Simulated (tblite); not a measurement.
**Run report: GeN2H6F2, molecular dynamics**

The run: molecular dynamics of GeN2H6F2. Method and program: GFN1-xTB Langevin dynamics, gas phase (tblite 0.8.0).

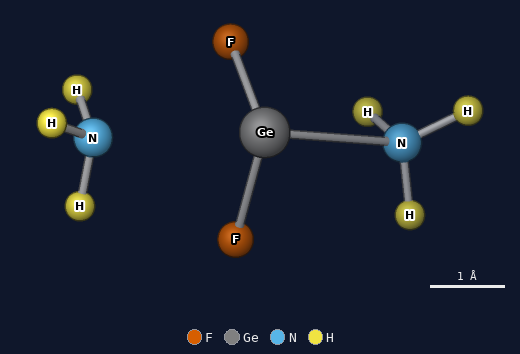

Figure 1. The structure as given in the input (ball-and-stick view, seen at a tilt). Sticks mark near contacts. Bond lengths as drawn: F–Ge 1.82 Å, Ge–N 2.33 Å and H–N 1.00 Å.

The input:
```
{"job": {"kind": "md", "xc": "GFN1-xTB", "basis": "xTB", "temperature": 300.0, "steps": 2000}, "charge": 0, "multiplicity": 1, "parts": [{"atoms": "0-2", "charge": 0, "multiplicity": 1}, {"atoms": "3-6", "charge": 0, "multiplicity": 1}, {"atoms": "7-10", "charge": 0, "multiplicity": 1}]}
F     -0.618818     0.718026     0.886596
Ge     1.194217     0.706774     0.760042
F      1.288870    -0.694148    -0.390476
N      0.878034    -1.094169     2.218266
H      1.227250    -1.206402     3.152603
H     -0.126285    -1.084687     2.222867
H      1.188552    -1.850309     1.635043
N      0.667998     1.717380    -1.271459
H      0.688306     2.697174    -1.487741
H      1.188140     1.193060    -1.950916
H     -0.279500     1.384501    -1.266796
```

The first line tells a small driver script what to run in tblite; the rest is the geometry in Å.

Hardware: 1 CPU thread, shared host.

Command:
```bash
OMP_NUM_THREADS=1 python <driver script> task.json out
```

The program's output:
```
t/fs     T/K      E/eV
    0.0   305.7   -590.22669
   75.0   287.8   -589.88557
  150.0   206.6   -589.82276
  225.0   239.9   -589.85656
  300.0   238.2   -589.91516
  375.0   306.5   -589.91974
  450.0   269.5   -589.89648
  525.0   293.0   -589.92225
  600.0   225.5   -589.89891
  675.0   238.4   -589.96036
  750.0   236.0   -589.90750
  825.0   174.7   -589.96319
  900.0   263.5   -590.03827
  975.0   208.4   -589.92669
```

Trajectory as extended XYZ (Å, eV, eV/Å), 14 frames, from step=0 to step=1950:
```
11
Properties=species:S:1:pos:R:3:forces:R:3 step=0 time_fs=0.0 energy=-590.22669 temperature=305.7
F    -1.2822    0.4919    0.4768    0.0010  -0.0070  -0.0040
Ge    0.5309    0.4807    0.3502    0.0000  -0.0020   0.0010
F     0.6255   -0.9203   -0.8003    0.0070   0.0000   0.0000
N     0.2147   -1.3203    1.8084   -0.0050  -0.0070   0.0030
H     0.5639   -1.4325    2.7428    0.0050   0.0030   0.0000
H    -0.7896   -1.3108    1.8130    0.0040   0.0070  -0.0050
H     0.5252   -2.0764    1.2252   -0.0050   0.0020   0.0010
N     0.0047    1.4913   -1.6813   -0.0080   0.0010   0.0060
H     0.0250    2.4711   -1.8976    0.0030  -0.0020  -0.0010
H     0.5248    0.9670   -2.3607    0.0030  -0.0050   0.0000
H    -0.9428    1.1584   -1.6766   -0.0040   0.0090   0.0000
11
Properties=species:S:1:pos:R:3:forces:R:3 step=150 time_fs=75.0 energy=-589.88557 temperature=287.8
F    -1.1772    0.3591    0.3322   -0.3490   0.0620  -0.0670
Ge    0.5667    0.5661    0.1732    0.1820  -0.4180  -0.3390
F     0.8094   -0.9910   -0.7729   -0.0300   0.1470   0.1130
N    -0.1071   -1.5641    2.0546    2.5010  -1.1670   0.5910
H     0.3298   -2.2932    2.6440   -0.3650   0.9120  -0.3110
H    -0.8352   -1.1452    2.5429   -1.3520   0.6300   0.6940
H    -0.4332   -2.0678    1.2750   -0.6190  -0.1550  -1.0560
N    -0.0091    1.2986   -1.8430   -1.2390   0.6900  -0.7300
H     0.5099    1.7941   -2.5693   -0.0790   0.0590   0.7560
H    -0.2475    0.4249   -2.3113   -0.1110   0.2250   0.6860
H    -0.8996    1.8259   -1.6502    1.4620  -0.9850  -0.3370
11
Properties=species:S:1:pos:R:3:forces:R:3 step=300 time_fs=150.0 energy=-589.82276 temperature=206.6
F    -1.3364    0.3143    0.0702    0.0060  -0.1110   0.0300
Ge    0.4823    0.5520    0.0438    0.0120  -0.1290  -0.0120
F     0.9636   -1.0099   -0.7496   -0.2310   0.1620  -0.0250
N    -0.2825   -1.3910    2.2996    0.4720  -0.8460  -1.2980
H     0.0443   -2.2631    1.8320   -0.2170   0.9360   0.6980
H    -0.9503   -1.6546    2.9815   -0.2640  -0.4640   1.0210
H    -0.8852   -0.9859    1.6061    0.0730   0.4180  -0.4520
N    -0.0297    1.3357   -1.8744    0.4400   1.9550   0.7910
H     0.4528    0.9699   -2.6808   -0.6620  -0.0300   0.2300
H    -1.0249    1.2726   -1.7696   -0.0180  -0.8430  -0.6610
H     0.1027    2.3555   -1.7796    0.3880  -1.0470  -0.3220
11
Properties=species:S:1:pos:R:3:forces:R:3 step=450 time_fs=225.0 energy=-589.85656 temperature=239.9
F    -1.3795    0.0053   -0.1324   -0.0930   0.3140   0.2050
Ge    0.3386    0.5874    0.1047   -0.4370  -0.7310  -0.3720
F     0.8442   -0.8040   -0.9621    0.4980  -0.2870   0.3970
N    -0.1685   -1.1536    2.1080    0.0430   0.0670  -0.1030
H     0.7579   -1.5051    1.9114   -0.4460  -0.2670  -0.4370
H    -0.2734   -1.2302    3.0995   -0.3750  -0.0410   0.2670
H    -0.9275   -1.6305    1.6145    0.8980   0.1840   0.3200
N     0.0393    1.3688   -1.8075    0.9270  -0.5800  -0.8900
H     0.3870    0.7627   -2.5524   -0.3250   0.0330   0.7340
H    -0.9436    1.4555   -1.9040   -0.3190   0.5050  -0.0230
H     0.6169    2.1741   -1.8335   -0.3710   0.8040  -0.0980
11
Properties=species:S:1:pos:R:3:forces:R:3 step=600 time_fs=300.0 energy=-589.91516 temperature=238.2
F    -1.5174   -0.0595   -0.2293    0.4070   0.0270   0.0330
Ge    0.1921    0.5699    0.0749   -0.3340   0.0840  -0.2300
F     1.0901   -0.7029   -0.8165   -0.1380  -0.0680   0.0640
N     0.2173   -1.0200    2.2420   -0.6920   0.0500  -0.4380
H     0.8418   -1.5178    1.6435    0.4710  -0.1170   0.0390
H     0.5819   -0.8696    3.1616    0.1130  -0.2150   0.0560
H    -0.6330   -1.5675    2.2610    0.1380   0.2610   0.2060
N    -0.1051    1.6034   -1.9397    0.3160  -1.3340   0.1240
H     0.1897    1.0858   -2.7730   -0.2330   0.7870   0.8650
H    -1.0794    1.7423   -1.8577   -0.6930  -0.1190  -0.2830
H     0.3613    2.4327   -1.6905    0.6450   0.6440  -0.4360
11
Properties=species:S:1:pos:R:3:forces:R:3 step=750 time_fs=375.0 energy=-589.91974 temperature=306.5
F    -1.4380   -0.2613   -0.5143   -0.0940   0.1430   0.3670
Ge    0.0873    0.5840    0.0512   -0.6050  -0.2680  -0.6030
F     1.0157   -0.6431   -0.7941    0.6070  -0.3680   0.0600
N     0.4504   -1.4068    2.2448   -0.2290   1.0810   0.6300
H     0.6706   -1.8538    1.3945    0.6200  -0.2770  -0.7350
H     1.2420   -1.1260    2.8012    0.2110  -0.1180  -0.4680
H    -0.0685   -2.0418    2.7967   -0.6150  -0.5390   0.4330
N    -0.0536    1.3569   -1.9915    0.4860   0.3300  -0.1470
H     0.7974    1.1626   -2.4966   -0.1650  -0.3260   0.1810
H    -0.8390    1.0139   -2.5072   -0.1180  -0.4720   0.1230
H    -0.1427    2.3424   -1.9736   -0.0980   0.8140   0.1600
11
Properties=species:S:1:pos:R:3:forces:R:3 step=900 time_fs=450.0 energy=-589.89648 temperature=269.5
F    -1.6644   -0.2079   -0.4258   -0.2460  -0.3120  -0.0990
Ge   -0.1200    0.5167   -0.0091    0.5030   0.1660  -0.5540
F     0.9980   -0.7246   -0.7752   -0.2100  -0.0050   0.1260
N     0.3949   -1.6817    2.1296    0.3670  -1.2600   0.2370
H     1.0431   -1.5824    1.3607   -0.2760   0.3550  -0.1340
H     0.3031   -2.7046    2.2254   -0.0520   0.8220   0.1770
H    -0.5145   -1.3316    1.8897   -0.0810   0.1480  -0.3550
N    -0.1425    1.2673   -2.1278   -0.7810   0.1020   0.6420
H     0.7814    1.2006   -2.4822    0.3850  -0.2680  -0.2740
H    -0.8304    0.7939   -2.7072    0.5000   0.1440   0.3990
H    -0.3860    2.2318   -2.0124   -0.1110   0.1080  -0.1640
11
Properties=species:S:1:pos:R:3:forces:R:3 step=1050 time_fs=525.0 energy=-589.92225 temperature=293.0
F    -1.6610   -0.3618   -0.2323   -0.6450  -0.0620  -0.0840
Ge   -0.1595    0.4786    0.0109    0.8040  -0.6470  -0.1530
F     0.7636   -1.0013   -0.7322    0.0170   0.5270   0.0500
N     0.3965   -1.9227    1.7356    0.0860   0.3930   0.1440
H     1.2805   -1.4396    1.6884   -0.0230  -0.0240  -0.4030
H     0.4273   -2.4220    2.6021   -0.2350  -0.4270   0.1740
H     0.3138   -2.5554    0.9510    0.1280   0.1800   0.2230
N    -0.2782    0.9818   -2.0444   -1.7800  -0.0700   0.3530
H     0.5536    0.7757   -2.5217    0.8840  -0.2620  -0.4110
H    -0.9968    0.2796   -2.2782    0.7500   0.8890   0.1510
H    -0.5871    1.9288   -2.2204    0.0140  -0.4970  -0.0430
11
Properties=species:S:1:pos:R:3:forces:R:3 step=1200 time_fs=600.0 energy=-589.89891 temperature=225.5
F    -1.7378   -0.4379   -0.1222    0.4170   0.1930  -0.0580
Ge    0.0089    0.2685   -0.0662   -0.4840   0.0020   0.4940
F     0.7113   -1.0159   -1.0204    0.2690  -0.5040  -0.2610
N     0.4888   -2.0974    1.8602   -1.5330   0.1060   1.0350
H     1.0198   -2.0887    1.0407    0.9690  -0.1290  -1.2670
H     0.4495   -3.0364    2.2266    0.2730  -0.0140   0.0380
H    -0.4647   -1.9088    1.5535    0.2540   0.1270   0.1040
N    -0.4138    1.0715   -1.9184   -3.7310   1.2080   1.4990
H     0.1888    0.7618   -2.5845    2.0580  -0.5370  -1.8240
H    -1.3335    0.6656   -2.1633    0.9190   0.1760   0.5090
H    -0.5881    2.0749   -1.8723    0.5900  -0.6270  -0.2700
11
Properties=species:S:1:pos:R:3:forces:R:3 step=1350 time_fs=675.0 energy=-589.96036 temperature=238.4
F    -1.5728   -0.4145   -0.0252    0.2450  -0.1450  -0.1020
Ge    0.2222   -0.0104   -0.1317   -0.0460   0.3130   0.3220
F     0.7599   -1.2587   -1.3035   -0.2660   0.0390  -0.1500
N     0.4632   -2.1044    1.7479    0.9400   0.6840   2.1340
H    -0.1032   -2.2398    0.9632   -1.0580   0.1320  -0.9320
H     0.4132   -2.9263    2.3258    0.1080  -0.2510  -0.0840
H     0.1603   -1.3343    2.3679   -0.0340  -0.6410  -1.0490
N    -0.4103    1.1638   -1.7908    0.3430   0.5580   0.6550
H     0.2383    0.8572   -2.4724    0.0840  -0.3590  -0.5970
H    -1.3463    0.8352   -1.9258    0.0660   0.1550  -0.1780
H    -0.3131    2.1649   -1.6753   -0.3830  -0.4850  -0.0180
11
Properties=species:S:1:pos:R:3:forces:R:3 step=1500 time_fs=750.0 energy=-589.90750 temperature=236.0
F    -1.2664   -0.6829    0.1252   -0.1980   0.1800   0.0830
Ge    0.4213   -0.1876   -0.1689   -0.3730   0.4870   0.1170
F     0.5249   -1.3665   -1.4515    0.3070  -0.4520  -0.3110
N     0.6503   -1.9226    1.6605   -1.5330   0.0630  -0.1090
H     0.6135   -2.5002    0.8521    0.1330  -0.3010  -0.5880
H     1.4845   -2.1095    2.1453    0.7410  -0.2440   0.6670
H    -0.1814   -2.1994    2.1932    0.7680   0.4390  -0.1570
N    -0.4595    1.1690   -1.9807   -0.0520  -0.8830  -0.0710
H    -0.2067    0.5841   -2.7815    0.2270   0.8760   0.5800
H    -1.4537    1.2144   -1.9873   -0.6020  -0.2430   0.2730
H    -0.1543    2.1177   -1.9661    0.5810   0.0780  -0.4840
11
Properties=species:S:1:pos:R:3:forces:R:3 step=1650 time_fs=825.0 energy=-589.96319 temperature=174.7
F    -1.2168   -0.6271    0.1844   -0.4880  -0.2990  -0.0270
Ge    0.4621   -0.3425   -0.1900    1.1610   0.2290   0.0960
F     0.7862   -1.7176   -1.3642   -0.3280   0.1450   0.1190
N     0.9015   -1.8843    1.4695    0.0260   0.1770  -0.1570
H     1.5811   -2.5898    1.3111    0.0760  -0.6570  -0.5590
H     1.2780   -1.3816    2.2429   -0.5170   0.3460   0.4710
H    -0.0190   -2.2673    1.6040    0.2730   0.1110   0.2330
N    -0.5370    0.9549   -2.0071   -0.3050  -0.7770  -1.2510
H    -0.6856    0.1060   -2.5827    0.0900   0.7540   0.8420
H    -1.3580    1.0852   -1.4310    0.1610   0.0950  -0.3790
H    -0.4188    1.7019   -2.6892   -0.1470  -0.1250   0.6110
11
Properties=species:S:1:pos:R:3:forces:R:3 step=1800 time_fs=900.0 energy=-590.03827 temperature=263.5
F    -1.2167   -0.6642    0.1241   -0.2600   0.0920   0.2050
Ge    0.5016   -0.2685   -0.1582    0.2000   0.1910  -0.4160
F     0.6542   -1.7288   -1.2263    0.1530   0.0940  -0.0400
N     0.8697   -1.8115    1.3706   -1.5130   1.1040   1.0000
H     1.2563   -2.5698    0.8975    0.7100  -1.0890  -0.5180
H     1.1566   -1.7200    2.3388   -0.0700  -0.1510  -0.5510
H    -0.1472   -1.8884    1.3016    0.7340  -0.2050   0.3340
N    -0.6348    0.6332   -2.2216   -1.2850  -1.0270   0.4280
H    -0.5365   -0.2984   -2.6462    0.1450   1.0190   0.0830
H    -1.6222    0.6675   -1.9245    0.9370  -0.0110  -0.0530
H    -0.5038    1.3921   -2.8553    0.2500  -0.0170  -0.4720
11
Properties=species:S:1:pos:R:3:forces:R:3 step=1950 time_fs=975.0 energy=-589.92669 temperature=208.4
F    -1.2289   -0.4281    0.3999   -0.4700  -0.2370  -0.2170
Ge    0.3848   -0.0765   -0.2753    0.8480   0.8900   0.6530
F     0.7811   -1.5526   -1.1598   -0.1000  -0.6340  -0.3910
N     0.8923   -1.8266    1.4413   -0.8960   0.4440   0.5190
H     1.4238   -2.5027    0.9641    0.4560  -0.6770  -0.7630
H     1.1601   -1.8809    2.4011    0.0840   0.1710   0.4810
H    -0.0876   -2.0874    1.3884    0.3940   0.0770  -0.1010
N    -0.6081    0.3743   -2.1399   -2.5400  -1.0920   1.6630
H    -0.7579   -0.6090   -2.3290   -0.4270   0.2160   0.3390
H    -1.5159    0.8654   -2.0181    1.4660  -0.5870  -0.5080
H    -0.0199    0.6277   -2.8506    1.1840   1.4290  -1.6750
```

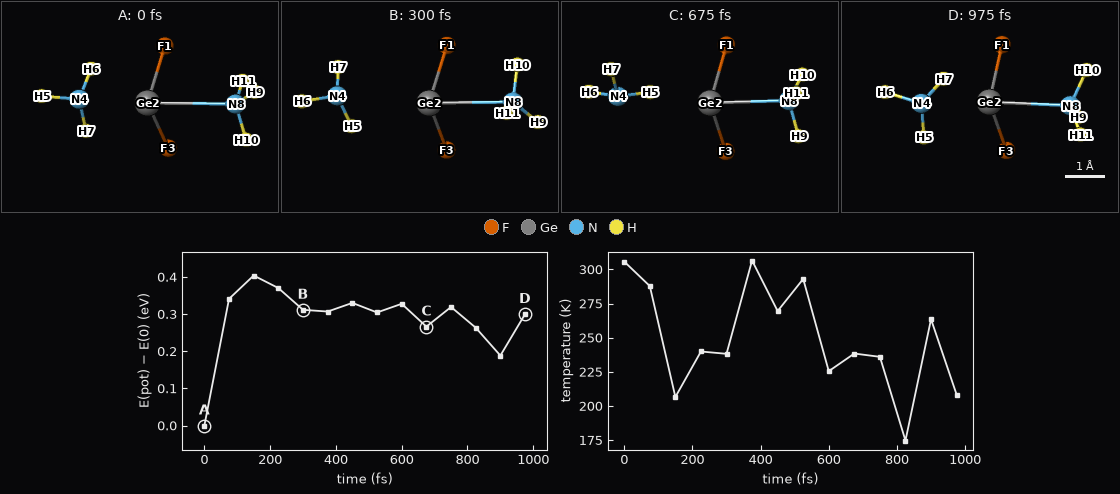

Figure 2. Frames of the molecular dynamics (ball-and-stick, seen at a tilt) above the curves, on which the letters mark them. The trajectory kept here has 14 frames over 975 fs. The temperature starts at 306 K, ranges from 175 to 306 K and averages 234 K over the second half. The potential energy ends 0.300 eV above its first value. After an unweighted best fit of the last frame on the first, the root-mean-square displacement is 1.22 Å.

Summary:

- outcome: finished
- mean temperature over the second half: 234 K
- trajectory: 14 frames kept, 975 fs
- wall time: 11 s
- peak memory: 0.26 GiB

Hardware: one thread of Intel Xeon Platinum 8488C. The machine was shared with other jobs.
